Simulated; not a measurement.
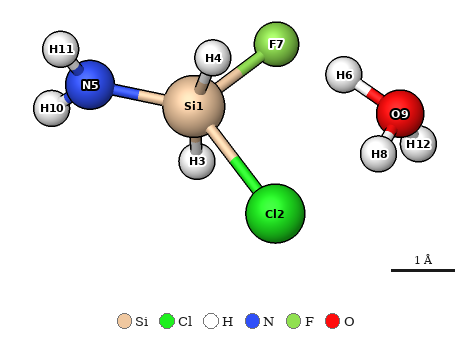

Figure 1. The structure as given in the input (ball-and-stick view, seen at a tilt; atoms are numbered from 1 in the order of the input).

Run report: SiNH₇ClOF, molecular dynamics (part 1 of 5)

- system: SiNH₇ClOF
- method: RHF/def2-SVP

It belongs to a series of runs on one base structure; here: dynamics from the highest image of the converged band. Figures and captions count atoms from 1; the log counts them from 0 in places.

What the program printed
```
Engine: dft, x86_64-unknown-linux-gnu
Functional definition: HF
  exchange = exact_x
  correlation = 0
1170 factors; integrals over basis functions are off by at most 3.7e-4 eV
mean field evaluation 1: about -26687.4655 eV, gradient 4.1e1 eV
mean field evaluation 2: about -26687.5170 eV, gradient 4.1e1 eV
mean field evaluation 4: about -26690.9865 eV, gradient 3.1e0 eV
mean field evaluation 8: about -26691.0218 eV, gradient 1.6e-1 eV
mean field -26691.02193614 eV, -980.8769643286 hartree, gradient 6.4e-5 eV, S^2 0.000000; 0 other end points of the search recorded, 0 dependent functions left out
the calculation of the forces begins
reference -26691.02193614 eV, -980.8769643286 hartree; 31, 31 occupied and 82, 82 virtual orbitals, 1170 factors
md step     0: t =     0.00 fs  T =   100.0 K  F+E_penalty+E_count = -26691.02193614 eV  E_kin = 0.129260 eV  conserved = -26690.89267614 eV  (35 SCF iters)
these checks for a lower state are left out or cut short: starts, cluster_reference, orbital_swaps, neighbouring_geometries, increment
1170 factors; integrals over basis functions are off by at most 3.7e-4 eV
mean field evaluation 16: about -26691.0167 eV, gradient 3.2e-4 eV
mean field -26691.01666217 eV, -980.8767705139 hartree, gradient 5.6e-5 eV, S^2 0.000000; 0 other end points of the search recorded, 0 dependent functions left out
the calculation of the forces begins
reference -26691.01666217 eV, -980.8767705139 hartree; 31, 31 occupied and 82, 82 virtual orbitals, 1170 factors
md step     1: t =     0.50 fs  T =    96.1 K  F+E_penalty+E_count = -26691.01666217 eV  E_kin = 0.124186 eV  conserved = -26690.89247656 eV  (34 SCF iters)
[... from here on the SCF iterations and repeated set-up lines of each step are left out, up to the last step ...]
md step     2: t =     1.00 fs  T =    86.1 K  F+E_penalty+E_count = -26691.00339887 eV  E_kin = 0.111268 eV  conserved = -26690.89213120 eV  (34 SCF iters)
md step     3: t =     1.50 fs  T =    73.9 K  F+E_penalty+E_count = -26690.98734174 eV  E_kin = 0.095554 eV  conserved = -26690.89178751 eV  (26 SCF iters)
md step     4: t =     2.00 fs  T =    63.6 K  F+E_penalty+E_count = -26690.97380773 eV  E_kin = 0.082255 eV  conserved = -26690.89155271 eV  (26 SCF iters)
md step     5: t =     2.50 fs  T =    58.0 K  F+E_penalty+E_count = -26690.96649034 eV  E_kin = 0.075010 eV  conserved = -26690.89148080 eV  (26 SCF iters)
md step     6: t =     3.00 fs  T =    58.0 K  F+E_penalty+E_count = -26690.96654286 eV  E_kin = 0.074965 eV  conserved = -26690.89157794 eV  (27 SCF iters)
md step     7: t =     3.50 fs  T =    62.4 K  F+E_penalty+E_count = -26690.97245386 eV  E_kin = 0.080644 eV  conserved = -26690.89180970 eV  (26 SCF iters)
md step     8: t =     4.00 fs  T =    68.5 K  F+E_penalty+E_count = -26690.98061184 eV  E_kin = 0.088507 eV  conserved = -26690.89210525 eV  (26 SCF iters)
md step     9: t =     4.50 fs  T =    72.8 K  F+E_penalty+E_count = -26690.98647489 eV  E_kin = 0.094112 eV  conserved = -26690.89236284 eV  (27 SCF iters)
md step    10: t =     5.00 fs  T =    72.5 K  F+E_penalty+E_count = -26690.98621385 eV  E_kin = 0.093746 eV  conserved = -26690.89246790 eV  (27 SCF iters)
md step    11: t =     5.50 fs  T =    66.6 K  F+E_penalty+E_count = -26690.97848242 eV  E_kin = 0.086143 eV  conserved = -26690.89233944 eV  (27 SCF iters)
md step    12: t =     6.00 fs  T =    56.9 K  F+E_penalty+E_count = -26690.96557668 eV  E_kin = 0.073580 eV  conserved = -26690.89199680 eV  (26 SCF iters)
md step    13: t =     6.50 fs  T =    47.5 K  F+E_penalty+E_count = -26690.95299208 eV  E_kin = 0.061391 eV  conserved = -26690.89160151 eV  (26 SCF iters)
md step    14: t =     7.00 fs  T =    42.9 K  F+E_penalty+E_count = -26690.94686532 eV  E_kin = 0.055470 eV  conserved = -26690.89139566 eV  (26 SCF iters)
md step    15: t =     7.50 fs  T =    45.5 K  F+E_penalty+E_count = -26690.95033089 eV  E_kin = 0.058801 eV  conserved = -26690.89152994 eV  (27 SCF iters)
md step    16: t =     8.00 fs  T =    53.7 K  F+E_penalty+E_count = -26690.96131783 eV  E_kin = 0.069391 eV  conserved = -26690.89192688 eV  (27 SCF iters)
md step    17: t =     8.50 fs  T =    63.0 K  F+E_penalty+E_count = -26690.97371165 eV  E_kin = 0.081374 eV  conserved = -26690.89233757 eV  (27 SCF iters)
md step    18: t =     9.00 fs  T =    68.5 K  F+E_penalty+E_count = -26690.98105852 eV  E_kin = 0.088520 eV  conserved = -26690.89253805 eV  (34 SCF iters)
md step    19: t =     9.50 fs  T =    67.7 K  F+E_penalty+E_count = -26690.97998374 eV  E_kin = 0.087517 eV  conserved = -26690.89246695 eV  (34 SCF iters)
md step    20: t =    10.00 fs  T =    61.2 K  F+E_penalty+E_count = -26690.97125899 eV  E_kin = 0.079048 eV  conserved = -26690.89221062 eV  (34 SCF iters)
md step    21: t =    10.50 fs  T =    51.6 K  F+E_penalty+E_count = -26690.95861283 eV  E_kin = 0.066705 eV  conserved = -26690.89190806 eV  (34 SCF iters)
md step    22: t =    11.00 fs  T =    42.5 K  F+E_penalty+E_count = -26690.94663443 eV  E_kin = 0.054962 eV  conserved = -26690.89167260 eV  (26 SCF iters)
md step    23: t =    11.50 fs  T =    36.7 K  F+E_penalty+E_count = -26690.93898272 eV  E_kin = 0.047421 eV  conserved = -26690.89156196 eV  (25 SCF iters)
md step    24: t =    12.00 fs  T =    35.5 K  F+E_penalty+E_count = -26690.93741664 eV  E_kin = 0.045833 eV  conserved = -26690.89158387 eV  (36 SCF iters)
md step    25: t =    12.50 fs  T =    38.6 K  F+E_penalty+E_count = -26690.94162033 eV  E_kin = 0.049908 eV  conserved = -26690.89171283 eV  (25 SCF iters)
md step    26: t =    13.00 fs  T =    44.6 K  F+E_penalty+E_count = -26690.94958647 eV  E_kin = 0.057681 eV  conserved = -26690.89190561 eV  (26 SCF iters)
md step    27: t =    13.50 fs  T =    51.2 K  F+E_penalty+E_count = -26690.95831371 eV  E_kin = 0.066203 eV  conserved = -26690.89211109 eV  (25 SCF iters)
md step    28: t =    14.00 fs  T =    56.0 K  F+E_penalty+E_count = -26690.96465040 eV  E_kin = 0.072376 eV  conserved = -26690.89227395 eV  (26 SCF iters)
md step    29: t =    14.50 fs  T =    57.1 K  F+E_penalty+E_count = -26690.96620258 eV  E_kin = 0.073867 eV  conserved = -26690.89233557 eV  (27 SCF iters)
md step    30: t =    15.00 fs  T =    54.2 K  F+E_penalty+E_count = -26690.96224498 eV  E_kin = 0.069996 eV  conserved = -26690.89224884 eV  (27 SCF iters)
md step    31: t =    15.50 fs  T =    48.2 K  F+E_penalty+E_count = -26690.95438147 eV  E_kin = 0.062364 eV  conserved = -26690.89201716 eV  (27 SCF iters)
md step    32: t =    16.00 fs  T =    42.3 K  F+E_penalty+E_count = -26690.94637051 eV  E_kin = 0.054633 eV  conserved = -26690.89173742 eV  (27 SCF iters)
md step    33: t =    16.50 fs  T =    39.4 K  F+E_penalty+E_count = -26690.94256450 eV  E_kin = 0.050988 eV  conserved = -26690.89157667 eV  (25 SCF iters)
md step    34: t =    17.00 fs  T =    41.6 K  F+E_penalty+E_count = -26690.94540415 eV  E_kin = 0.053751 eV  conserved = -26690.89165290 eV  (27 SCF iters)
md step    35: t =    17.50 fs  T =    47.8 K  F+E_penalty+E_count = -26690.95370908 eV  E_kin = 0.061787 eV  conserved = -26690.89192251 eV  (26 SCF iters)
md step    36: t =    18.00 fs  T =    55.0 K  F+E_penalty+E_count = -26690.96332738 eV  E_kin = 0.071115 eV  conserved = -26690.89221205 eV  (26 SCF iters)
md step    37: t =    18.50 fs  T =    59.8 K  F+E_penalty+E_count = -26690.96969652 eV  E_kin = 0.077335 eV  conserved = -26690.89236143 eV  (34 SCF iters)
md step    38: t =    19.00 fs  T =    60.3 K  F+E_penalty+E_count = -26690.97027202 eV  E_kin = 0.077945 eV  conserved = -26690.89232683 eV  (34 SCF iters)
md step    39: t =    19.50 fs  T =    56.6 K  F+E_penalty+E_count = -26690.96529500 eV  E_kin = 0.073127 eV  conserved = -26690.89216803 eV  (34 SCF iters)
md step    40: t =    20.00 fs  T =    50.3 K  F+E_penalty+E_count = -26690.95698955 eV  E_kin = 0.065012 eV  conserved = -26690.89197718 eV  (26 SCF iters)
md step    41: t =    20.50 fs  T =    43.6 K  F+E_penalty+E_count = -26690.94819992 eV  E_kin = 0.056378 eV  conserved = -26690.89182158 eV  (26 SCF iters)
md step    42: t =    21.00 fs  T =    38.4 K  F+E_penalty+E_count = -26690.94133135 eV  E_kin = 0.049603 eV  conserved = -26690.89172789 eV  (26 SCF iters)
md step    43: t =    21.50 fs  T =    35.7 K  F+E_penalty+E_count = -26690.93788195 eV  E_kin = 0.046188 eV  conserved = -26690.89169423 eV  (27 SCF iters)
md step    44: t =    22.00 fs  T =    36.1 K  F+E_penalty+E_count = -26690.93841594 eV  E_kin = 0.046704 eV  conserved = -26690.89171194 eV  (27 SCF iters)
md step    45: t =    22.50 fs  T =    39.4 K  F+E_penalty+E_count = -26690.94266452 eV  E_kin = 0.050883 eV  conserved = -26690.89178170 eV  (26 SCF iters)
md step    46: t =    23.00 fs  T =    44.6 K  F+E_penalty+E_count = -26690.94952157 eV  E_kin = 0.057610 eV  conserved = -26690.89191147 eV  (26 SCF iters)
md step    47: t =    23.50 fs  T =    50.2 K  F+E_penalty+E_count = -26690.95697149 eV  E_kin = 0.064879 eV  conserved = -26690.89209212 eV  (26 SCF iters)
md step    48: t =    24.00 fs  T =    54.2 K  F+E_penalty+E_count = -26690.96230274 eV  E_kin = 0.070034 eV  conserved = -26690.89226827 eV  (26 SCF iters)
md step    49: t =    24.50 fs  T =    54.7 K  F+E_penalty+E_count = -26690.96300994 eV  E_kin = 0.070672 eV  conserved = -26690.89233795 eV  (27 SCF iters)
md step    50: t =    25.00 fs  T =    51.1 K  F+E_penalty+E_count = -26690.95830989 eV  E_kin = 0.066094 eV  conserved = -26690.89221541 eV  (26 SCF iters)
md step    51: t =    25.50 fs  T =    45.2 K  F+E_penalty+E_count = -26690.95032986 eV  E_kin = 0.058406 eV  conserved = -26690.89192383 eV  (36 SCF iters)
md step    52: t =    26.00 fs  T =    40.2 K  F+E_penalty+E_count = -26690.94364241 eV  E_kin = 0.052016 eV  conserved = -26690.89162687 eV  (27 SCF iters)
md step    53: t =    26.50 fs  T =    39.7 K  F+E_penalty+E_count = -26690.94277803 eV  E_kin = 0.051252 eV  conserved = -26690.89152595 eV  (25 SCF iters)
md step    54: t =    27.00 fs  T =    44.5 K  F+E_penalty+E_count = -26690.94925782 eV  E_kin = 0.057565 eV  conserved = -26690.89169238 eV  (27 SCF iters)
md step    55: t =    27.50 fs  T =    53.0 K  F+E_penalty+E_count = -26690.96053974 eV  E_kin = 0.068530 eV  conserved = -26690.89200994 eV  (26 SCF iters)
md step    56: t =    28.00 fs  T =    61.4 K  F+E_penalty+E_count = -26690.97170446 eV  E_kin = 0.079420 eV  conserved = -26690.89228493 eV  (34 SCF iters)
md step    57: t =    28.50 fs  T =    66.5 K  F+E_penalty+E_count = -26690.97833848 eV  E_kin = 0.085945 eV  conserved = -26690.89239341 eV  (34 SCF iters)
md step    58: t =    29.00 fs  T =    66.7 K  F+E_penalty+E_count = -26690.97848964 eV  E_kin = 0.086161 eV  conserved = -26690.89232849 eV  (34 SCF iters)
md step    59: t =    29.50 fs  T =    62.5 K  F+E_penalty+E_count = -26690.97290730 eV  E_kin = 0.080754 eV  conserved = -26690.89215379 eV  (34 SCF iters)
md step    60: t =    30.00 fs  T =    55.9 K  F+E_penalty+E_count = -26690.96415605 eV  E_kin = 0.072213 eV  conserved = -26690.89194270 eV  (26 SCF iters)
md step    61: t =    30.50 fs  T =    49.3 K  F+E_penalty+E_count = -26690.95549021 eV  E_kin = 0.063740 eV  conserved = -26690.89175023 eV  (26 SCF iters)
md step    62: t =    31.00 fs  T =    45.1 K  F+E_penalty+E_count = -26690.94994187 eV  E_kin = 0.058325 eV  conserved = -26690.89161693 eV  (26 SCF iters)
md step    63: t =    31.50 fs  T =    44.9 K  F+E_penalty+E_count = -26690.94961834 eV  E_kin = 0.058039 eV  conserved = -26690.89157926 eV  (26 SCF iters)
md step    64: t =    32.00 fs  T =    49.1 K  F+E_penalty+E_count = -26690.95509686 eV  E_kin = 0.063431 eV  conserved = -26690.89166552 eV  (25 SCF iters)
md step    65: t =    32.50 fs  T =    56.6 K  F+E_penalty+E_count = -26690.96499972 eV  E_kin = 0.073125 eV  conserved = -26690.89187446 eV  (26 SCF iters)
md step    66: t =    33.00 fs  T =    64.9 K  F+E_penalty+E_count = -26690.97606685 eV  E_kin = 0.083914 eV  conserved = -26690.89215333 eV  (27 SCF iters)
md step    67: t =    33.50 fs  T =    70.9 K  F+E_penalty+E_count = -26690.98403212 eV  E_kin = 0.091634 eV  conserved = -26690.89239789 eV  (27 SCF iters)
md step    68: t =    34.00 fs  T =    71.8 K  F+E_penalty+E_count = -26690.98526595 eV  E_kin = 0.092780 eV  conserved = -26690.89248623 eV  (33 SCF iters)
md step    69: t =    34.50 fs  T =    66.8 K  F+E_penalty+E_count = -26690.97862804 eV  E_kin = 0.086285 eV  conserved = -26690.89234271 eV  (34 SCF iters)
md step    70: t =    35.00 fs  T =    57.7 K  F+E_penalty+E_count = -26690.96655090 eV  E_kin = 0.074548 eV  conserved = -26690.89200298 eV  (27 SCF iters)
md step    71: t =    35.50 fs  T =    48.6 K  F+E_penalty+E_count = -26690.95439895 eV  E_kin = 0.062769 eV  conserved = -26690.89163017 eV  (26 SCF iters)
md step    72: t =    36.00 fs  T =    43.7 K  F+E_penalty+E_count = -26690.94794020 eV  E_kin = 0.056505 eV  conserved = -26690.89143488 eV  (27 SCF iters)
md step    73: t =    36.50 fs  T =    45.4 K  F+E_penalty+E_count = -26690.95018120 eV  E_kin = 0.058651 eV  conserved = -26690.89152995 eV  (26 SCF iters)
md step    74: t =    37.00 fs  T =    52.5 K  F+E_penalty+E_count = -26690.95968066 eV  E_kin = 0.067833 eV  conserved = -26690.89184740 eV  (26 SCF iters)
md step    75: t =    37.50 fs  T =    61.4 K  F+E_penalty+E_count = -26690.97153829 eV  E_kin = 0.079339 eV  conserved = -26690.89219972 eV  (26 SCF iters)
md step    76: t =    38.00 fs  T =    67.9 K  F+E_penalty+E_count = -26690.98019423 eV  E_kin = 0.087777 eV  conserved = -26690.89241707 eV  (34 SCF iters)
md step    77: t =    38.50 fs  T =    69.3 K  F+E_penalty+E_count = -26690.98205702 eV  E_kin = 0.089625 eV  conserved = -26690.89243159 eV  (36 SCF iters)
md step    78: t =    39.00 fs  T =    65.3 K  F+E_penalty+E_count = -26690.97665044 eV  E_kin = 0.084378 eV  conserved = -26690.89227272 eV  (33 SCF iters)
md step    79: t =    39.50 fs  T =    57.4 K  F+E_penalty+E_count = -26690.96625542 eV  E_kin = 0.074234 eV  conserved = -26690.89202114 eV  (34 SCF iters)
md step    80: t =    40.00 fs  T =    48.7 K  F+E_penalty+E_count = -26690.95469165 eV  E_kin = 0.062923 eV  conserved = -26690.89176868 eV  (26 SCF iters)
md step    81: t =    40.50 fs  T =    42.0 K  F+E_penalty+E_count = -26690.94586421 eV  E_kin = 0.054270 eV  conserved = -26690.89159401 eV  (26 SCF iters)
md step    82: t =    41.00 fs  T =    39.4 K  F+E_penalty+E_count = -26690.94249868 eV  E_kin = 0.050954 eV  conserved = -26690.89154463 eV  (26 SCF iters)
md step    83: t =    41.50 fs  T =    41.6 K  F+E_penalty+E_count = -26690.94537073 eV  E_kin = 0.053745 eV  conserved = -26690.89162611 eV  (27 SCF iters)
md step    84: t =    42.00 fs  T =    47.5 K  F+E_penalty+E_count = -26690.95320508 eV  E_kin = 0.061400 eV  conserved = -26690.89180535 eV  (26 SCF iters)
md step    85: t =    42.50 fs  T =    55.1 K  F+E_penalty+E_count = -26690.96319574 eV  E_kin = 0.071169 eV  conserved = -26690.89202664 eV  (26 SCF iters)
md step    86: t =    43.00 fs  T =    61.6 K  F+E_penalty+E_count = -26690.97190600 eV  E_kin = 0.079679 eV  conserved = -26690.89222655 eV  (26 SCF iters)
md step    87: t =    43.50 fs  T =    65.0 K  F+E_penalty+E_count = -26690.97630740 eV  E_kin = 0.083968 eV  conserved = -26690.89233935 eV  (26 SCF iters)
md step    88: t =    44.00 fs  T =    63.8 K  F+E_penalty+E_count = -26690.97483232 eV  E_kin = 0.082528 eV  conserved = -26690.89230480 eV  (26 SCF iters)
md step    89: t =    44.50 fs  T =    58.9 K  F+E_penalty+E_count = -26690.96826872 eV  E_kin = 0.076169 eV  conserved = -26690.89210010 eV  (26 SCF iters)
md step    90: t =    45.00 fs  T =    52.8 K  F+E_penalty+E_count = -26690.96000408 eV  E_kin = 0.068216 eV  conserved = -26690.89178804 eV  (26 SCF iters)
md step    91: t =    45.50 fs  T =    49.1 K  F+E_penalty+E_count = -26690.95495232 eV  E_kin = 0.063426 eV  conserved = -26690.89152679 eV  (26 SCF iters)
md step    92: t =    46.00 fs  T =    50.8 K  F+E_penalty+E_count = -26690.95712992 eV  E_kin = 0.065647 eV  conserved = -26690.89148312 eV  (27 SCF iters)
md step    93: t =    46.50 fs  T =    58.4 K  F+E_penalty+E_count = -26690.96719261 eV  E_kin = 0.075494 eV  conserved = -26690.89169858 eV  (26 SCF iters)
md step    94: t =    47.00 fs  T =    69.5 K  F+E_penalty+E_count = -26690.98184422 eV  E_kin = 0.089800 eV  conserved = -26690.89204451 eV  (26 SCF iters)
md step    95: t =    47.50 fs  T =    80.0 K  F+E_penalty+E_count = -26690.99573386 eV  E_kin = 0.103410 eV  conserved = -26690.89232412 eV  (34 SCF iters)
md step    96: t =    48.00 fs  T =    86.6 K  F+E_penalty+E_count = -26691.00439315 eV  E_kin = 0.111980 eV  conserved = -26690.89241360 eV  (34 SCF iters)
md step    97: t =    48.50 fs  T =    88.1 K  F+E_penalty+E_count = -26691.00615968 eV  E_kin = 0.113842 eV  conserved = -26690.89231752 eV  (34 SCF iters)
md step    98: t =    49.00 fs  T =    85.2 K  F+E_penalty+E_count = -26691.00221527 eV  E_kin = 0.110090 eV  conserved = -26690.89212526 eV  (34 SCF iters)
md step    99: t =    49.50 fs  T =    80.0 K  F+E_penalty+E_count = -26690.99531645 eV  E_kin = 0.103383 eV  conserved = -26690.89193362 eV  (34 SCF iters)
md step   100: t =    50.00 fs  T =    74.7 K  F+E_penalty+E_count = -26690.98833637 eV  E_kin = 0.096539 eV  conserved = -26690.89179740 eV  (26 SCF iters)
md step   101: t =    50.50 fs  T =    70.9 K  F+E_penalty+E_count = -26690.98338927 eV  E_kin = 0.091666 eV  conserved = -26690.89172308 eV  (26 SCF iters)
md step   102: t =    51.00 fs  T =    69.6 K  F+E_penalty+E_count = -26690.98166794 eV  E_kin = 0.089974 eV  conserved = -26690.89169357 eV  (26 SCF iters)
md step   103: t =    51.50 fs  T =    71.1 K  F+E_penalty+E_count = -26690.98365292 eV  E_kin = 0.091956 eV  conserved = -26690.89169708 eV  (36 SCF iters)
md step   104: t =    52.00 fs  T =    75.5 K  F+E_penalty+E_count = -26690.98927232 eV  E_kin = 0.097534 eV  conserved = -26690.89173866 eV  (26 SCF iters)
md step   105: t =    52.50 fs  T =    82.0 K  F+E_penalty+E_count = -26690.99783542 eV  E_kin = 0.106005 eV  conserved = -26690.89183077 eV  (26 SCF iters)
md step   106: t =    53.00 fs  T =    89.7 K  F+E_penalty+E_count = -26691.00787536 eV  E_kin = 0.115902 eV  conserved = -26690.89197302 eV  (26 SCF iters)
md step   107: t =    53.50 fs  T =    96.7 K  F+E_penalty+E_count = -26691.01719235 eV  E_kin = 0.125055 eV  conserved = -26690.89213720 eV  (26 SCF iters)
md step   108: t =    54.00 fs  T =   101.4 K  F+E_penalty+E_count = -26691.02331765 eV  E_kin = 0.131051 eV  conserved = -26690.89226677 eV  (26 SCF iters)
md step   109: t =    54.50 fs  T =   102.2 K  F+E_penalty+E_count = -26691.02439474 eV  E_kin = 0.132100 eV  conserved = -26690.89229449 eV  (26 SCF iters)
md step   110: t =    55.00 fs  T =    99.0 K  F+E_penalty+E_count = -26691.02018699 eV  E_kin = 0.128009 eV  conserved = -26690.89217838 eV  (26 SCF iters)
md step   111: t =    55.50 fs  T =    93.4 K  F+E_penalty+E_count = -26691.01266031 eV  E_kin = 0.120718 eV  conserved = -26690.89194244 eV  (26 SCF iters)
md step   112: t =    56.00 fs  T =    88.1 K  F+E_penalty+E_count = -26691.00555726 eV  E_kin = 0.113870 eV  conserved = -26690.89168736 eV  (26 SCF iters)
md step   113: t =    56.50 fs  T =    86.1 K  F+E_penalty+E_count = -26691.00284332 eV  E_kin = 0.111300 eV  conserved = -26690.89154309 eV  (27 SCF iters)
md step   114: t =    57.00 fs  T =    89.1 K  F+E_penalty+E_count = -26691.00675509 eV  E_kin = 0.115172 eV  conserved = -26690.89158330 eV  (27 SCF iters)
md step   115: t =    57.50 fs  T =    96.6 K  F+E_penalty+E_count = -26691.01669073 eV  E_kin = 0.124915 eV  conserved = -26690.89177577 eV  (26 SCF iters)
md step   116: t =    58.00 fs  T =   106.5 K  F+E_penalty+E_count = -26691.02965883 eV  E_kin = 0.137644 eV  conserved = -26690.89201449 eV  (26 SCF iters)
md step   117: t =    58.50 fs  T =   115.8 K  F+E_penalty+E_count = -26691.04185096 eV  E_kin = 0.149657 eV  conserved = -26690.89219388 eV  (34 SCF iters)
md step   118: t =    59.00 fs  T =   122.2 K  F+E_penalty+E_count = -26691.05026825 eV  E_kin = 0.158009 eV  conserved = -26690.89225914 eV  (34 SCF iters)
md step   119: t =    59.50 fs  T =   124.9 K  F+E_penalty+E_count = -26691.05362776 eV  E_kin = 0.161416 eV  conserved = -26690.89221222 eV  (34 SCF iters)
md step   120: t =    60.00 fs  T =   124.0 K  F+E_penalty+E_count = -26691.05241090 eV  E_kin = 0.160319 eV  conserved = -26690.89209183 eV  (34 SCF iters)
md step   121: t =    60.50 fs  T =   121.0 K  F+E_penalty+E_count = -26691.04831406 eV  E_kin = 0.156364 eV  conserved = -26690.89194995 eV  (34 SCF iters)
```

The run behind this (12 atoms in its input) took 3.9 min on 2 threads of AMD EPYC 7R43 (Zen 3), with a peak memory of 0.24 GiB. Command: `dft run input.yaml --threads 2 --pin off --max-ram 3072MiB --backend cpu --events-out ev --progress --plain --runs-dir out`. The host was shared with other jobs. The program was a development build.
